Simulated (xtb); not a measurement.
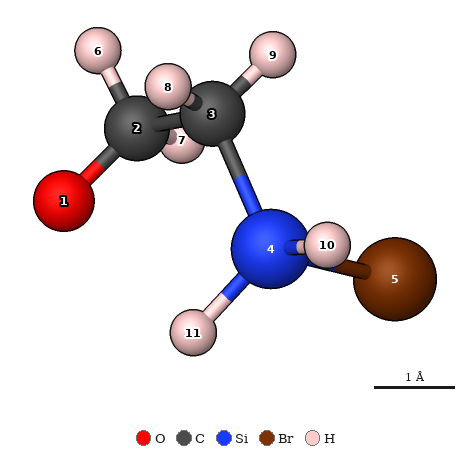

**Figure 1.** The input geometry (ball-and-stick view, seen at a tilt; atoms are numbered from 1 in the order of the input).

**C2H6BrOSi (charge +1): energy and gradient calculation**

System: C2H6BrOSi, charge +1.
Method: GFN1-xTB (xtb 6.7.1).

The geometry is that of the parent species in another charge or spin state. The geometry comes from this level: GFN2-xTB.

### The input (coord)
```
$coord angs
    -1.6721700    -0.6617300     0.9106900  O
    -0.5940500     0.0117600     1.2248100  C
     0.6457400    -0.2749900     0.3865000  C
     0.1696900    -0.0639000    -1.4493300  Si
     0.1281700     2.1250800    -1.8206800  Br
    -0.3494900    -0.1701900     2.3032800  H
    -0.8067000     1.1114700     1.2602500  H
     0.9480800    -1.3119900     0.5327100  H
     1.4752300     0.3662300     0.6863500  H
     1.2215500    -0.5761000    -2.3180300  H
    -1.1660500    -0.5556300    -1.7165400  H
$end
```

Run on 1 thread of Arm Neoverse V1, 24 GiB of memory available, shared host.

Launch command:
```bash
xtb coord --gfn 1 -c 1 --grad --json -P 1 | tee xtb.out
```

### Output
```
* xtb version 6.7.1
   ID    Z sym.   atoms
    1    8 O      1
    2    6 C      2, 3
    3   14 Si     4
    4   35 Br     5
    5    1 H      6-11

           -------------------------------------------------
          |                Calculation Setup                |
           -------------------------------------------------

          program call               : xtb coord --gfn 1 -c 1 --grad --json -P 1
          coordinate file            : coord
          omp threads                :                     1

           -------------------------------------------------
          |                 G F N 1 - x T B                 |
           -------------------------------------------------

      * Hamiltonian:
        H0-scaling (s, p, d)           1.850000    2.250000    2.000000
        zeta-weighting                 0.000000
      * Dispersion:
        s8                             2.400000
        a1                             0.630000
        a2                             5.000000
        s9                             0.000000
      * Repulsion:
        kExp                           1.500000
        rExp                           1.000000
      * Coulomb:
        alpha                          2.000000
        third order                    atomic
        anisotropic                    false
      * Halogen bond correction:
        rad-scale                      1.300000
        damping                        0.440000

          ...................................................
          :                      SETUP                      :
          :.................................................:
          :  # basis functions                  44          :
          :  # atomic orbitals                  42          :
          :  # shells                           24          :
          :  # electrons                        30          :
          :  # halogen bonds                     1          :
          :  max. iterations                   250          :
          :  Hamiltonian                  GFN1-xTB          :
          :  restarted?                      false          :
          :  GBSA solvation                  false          :
          :  PC potential                    false          :
          :  electronic temp.          300.0000000     K    :
          :  accuracy                    1.0000000          :
          :  -> integral cutoff          0.2500000E+02      :
          :  -> integral neglect         0.1000000E-07      :
          :  -> SCF convergence          0.1000000E-05 Eh   :
          :  -> wf. convergence          0.2000000E-04 e    :
          :  Broyden damping             0.4000000          :
          :  net charge                          1          :
          :  unpaired electrons                  0          :
          ...................................................

 iter      E             dE          RMSdq      gap      omega  full diag
   1    -17.3139701 -0.173140E+02  0.717E+00    0.74       0.0  T
   2    -17.3252507 -0.112805E-01  0.507E+00    0.26       1.0  T
   3    -17.1959988  0.129252E+00  0.414E+00    0.23       1.0  T
   4    -17.3790867 -0.183088E+00  0.214E+00    0.53       1.0  T
   5    -17.4436580 -0.645713E-01  0.109E+00    0.28       1.0  T
   6    -17.4662057 -0.225478E-01  0.411E-01    0.44       1.0  T
   7    -17.4604092  0.579649E-02  0.556E-01    0.28       1.0  T
   8    -17.4673692 -0.696001E-02  0.123E-01    0.36       1.0  T
   9    -17.4675608 -0.191569E-03  0.707E-02    0.34       1.0  T
  10    -17.4676869 -0.126077E-03  0.129E-02    0.35       2.3  T
  11    -17.4676809  0.594390E-05  0.189E-02    0.35       1.6  T
  12    -17.4676886 -0.762345E-05  0.792E-03    0.35       3.8  T
  13    -17.4676898 -0.123149E-05  0.180E-03    0.35      16.7  T
  14    -17.4676898 -0.301572E-07  0.137E-03    0.35      22.0  T
  15    -17.4676899 -0.390161E-07  0.383E-04    0.35      78.8  T
  16    -17.4676899 -0.265487E-08  0.128E-04    0.35     235.9  T
  17    -17.4676899 -0.281663E-09  0.377E-05    0.35     799.1  T

   *** convergence criteria satisfied after 17 iterations ***

         #    Occupation            Energy/Eh            Energy/eV
      -------------------------------------------------------------
         1        2.0000           -0.9723207             -26.4582
       ...           ...                  ...                  ...
         9        2.0000           -0.7325777             -19.9345
        10        2.0000           -0.6785434             -18.4641
        11        2.0000           -0.6714461             -18.2710
        12        2.0000           -0.6668050             -18.1447
        13        2.0000           -0.6597796             -17.9535
        14        1.9999           -0.6504019             -17.6983
        15        1.9979           -0.6470183             -17.6063 (HOMO)
        16        0.0022           -0.6340440             -17.2532 (LUMO)
        17                         -0.4048212             -11.0157
        18                         -0.3916526             -10.6574
        19                         -0.3678301             -10.0092
        20                         -0.3427264              -9.3261
       ...                                ...                  ...
        42                          1.2535314              34.1103
      -------------------------------------------------------------
                  HL-Gap            0.0129742 Eh            0.3530 eV
             Fermi-level           -0.6405178 Eh          -17.4294 eV

 SCC (total)                   0 d,  0 h,  0 min,  0.012 sec
 SCC setup                      ...        0 min,  0.000 sec (  0.656%)
 Dispersion                     ...        0 min,  0.000 sec (  0.261%)
 classical contributions        ...        0 min,  0.000 sec (  0.102%)
 integral evaluation            ...        0 min,  0.003 sec ( 22.002%)
 iterations                     ...        0 min,  0.005 sec ( 42.918%)
 molecular gradient             ...        0 min,  0.004 sec ( 33.076%)
 printout                       ...        0 min,  0.000 sec (  0.876%)

         :::::::::::::::::::::::::::::::::::::::::::::::::::::
         ::                     SUMMARY                     ::
         :::::::::::::::::::::::::::::::::::::::::::::::::::::
         :: total energy             -17.334336251827 Eh    ::
         :: gradient norm              0.079073726414 Eh/a0 ::
         :: HOMO-LUMO gap              0.353046644177 eV    ::
         ::.................................................::
         :: SCC energy               -17.467689864169 Eh    ::
         :: -> electrostatic           0.145057564877 Eh    ::
         :: repulsion energy           0.137717545159 Eh    ::
         :: dispersion energy         -0.004363930656 Eh    ::
         :: halogen bond corr.        -0.000000002161 Eh    ::
         :: add. restraining           0.000000000000 Eh    ::
         :: total charge               1.000000000000 e     ::
         :::::::::::::::::::::::::::::::::::::::::::::::::::::

           -------------------------------------------------
          |                Property Printout                |
           -------------------------------------------------

    * Orbital Energies and Occupations

         #    Occupation            Energy/Eh            Energy/eV
      -------------------------------------------------------------
         1        2.0000           -0.9723207             -26.4582
       ...           ...                  ...                  ...
         3        2.0000           -0.8816718             -23.9915
         4        2.0000           -0.8499665             -23.1288
         5        2.0000           -0.8158139             -22.1994
         6        2.0000           -0.7928265             -21.5739
         7        2.0000           -0.7900133             -21.4974
         8        2.0000           -0.7591978             -20.6588
         9        2.0000           -0.7325777             -19.9345
        10        2.0000           -0.6785434             -18.4641
        11        2.0000           -0.6714461             -18.2710
        12        2.0000           -0.6668050             -18.1447
        13        2.0000           -0.6597796             -17.9535
        14        1.9999           -0.6504019             -17.6983
        15        1.9979           -0.6470183             -17.6063 (HOMO)
        16        0.0022           -0.6340440             -17.2532 (LUMO)
        17                         -0.4048212             -11.0157
        18                         -0.3916526             -10.6574
        19                         -0.3678301             -10.0092
        20                         -0.3427264              -9.3261
        21                         -0.3348242              -9.1110
        22                         -0.3269169              -8.8959
        23                         -0.3177394              -8.6461
        24                         -0.3040522              -8.2737
        25                         -0.2844194              -7.7394
        26                         -0.2804764              -7.6322
       ...                                ...                  ...
        42                          1.2535314              34.1103
      -------------------------------------------------------------
                  HL-Gap            0.0129742 Eh            0.3530 eV
             Fermi-level           -0.6405178 Eh          -17.4294 eV

  Mulliken/CM5 charges         n(s)   n(p)   n(d)
     1     -0.40680 -0.46838   1.765  4.642  0.000
     2      0.26532  0.20173   1.006  2.729  0.000
     3     -0.06008 -0.12920   1.095  2.965  0.000
     4      0.49008  0.20716   1.318  1.417  0.775
     5      0.03670  0.09420   1.907  5.070 -0.014
     6      0.25087  0.31211   0.749  0.000  0.000
     7      0.12727  0.18910   0.873  0.000  0.000
     8      0.12968  0.19009   0.870  0.000  0.000
     9      0.09395  0.15171   0.906  0.000  0.000
    10      0.00059  0.08756   0.999  0.000  0.000
    11      0.07243  0.16392   0.928  0.000  0.000

Wiberg/Mayer (AO) data.
largest (>0.10) Wiberg bond orders for each atom

 ---------------------------------------------------------------------------
     #   Z sym  total        # sym  WBO       # sym  WBO       # sym  WBO
 ---------------------------------------------------------------------------
     1   8      2.037 --     2      1.298     3      0.287     4      0.172
     2   6      3.948 --     1      1.298     3      1.026     7      0.830
                             6      0.678
     3   6      3.968 --     2      1.026     9      0.941     8      0.897
                             4      0.648     1      0.287
     4  14      4.146 --     5      1.439    10      0.893    11      0.787
                             3      0.648     1      0.172
     5  35      1.650 --     4      1.439
     6   1      0.942 --     2      0.678
     7   1      0.998 --     2      0.830
     8   1      0.987 --     3      0.897
     9   1      0.994 --     3      0.941
    10   1      0.991 --     4      0.893
    11   1      0.991 --     4      0.787
 ---------------------------------------------------------------------------

Topologies differ in total number of bonds
Writing topology from bond orders to xtbtopo.mol

 dipole moment from electron density (au)
     X       Y       Z
   1.3080  -0.0343   0.3959  total (Debye):    3.475

           -------------------------------------------------
          | TOTAL ENERGY              -17.334336251827 Eh   |
          | GRADIENT NORM               0.079073726414 Eh/α |
          | HOMO-LUMO GAP               0.353046644177 eV   |
           -------------------------------------------------

------------------------------------------------------------------------
------------------------------------------------------------------------
 total:
 *  cpu-time:     0 d,  0 h,  0 min,  0.018 sec
 * ratio c/w:     1.000 speedup
 SCF:
 *  cpu-time:     0 d,  0 h,  0 min,  0.012 sec
 * ratio c/w:     1.000 speedup
```

### Standard error
```
normal termination of xtb
```

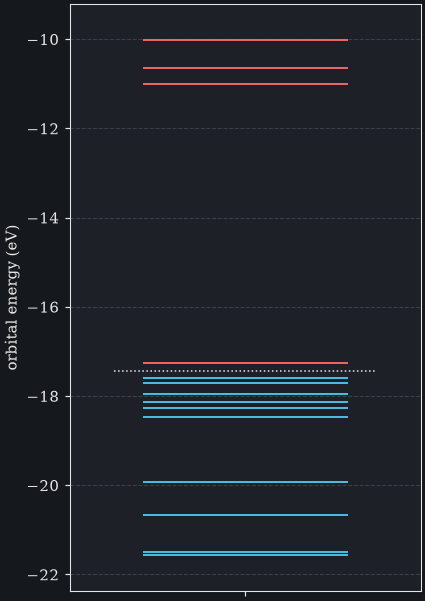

**Figure 2.** Orbital energies near the frontier; the dotted line parts filled from empty levels, and levels within 0.02 eV of each other stand side by side. Highest filled −17.61 eV, lowest empty −17.25 eV, 0.36 eV apart.

### Results in brief

- outcome: converged
- electrons treated: 30
- total energy: −17.334336 hartree
- dispersion energy: −0.004364 hartree
- basis functions: 44
- largest force: 2.578 eV/Å
- HOMO: −17.61 eV
- LUMO: −17.25 eV
- peak memory: 0.073 GiB
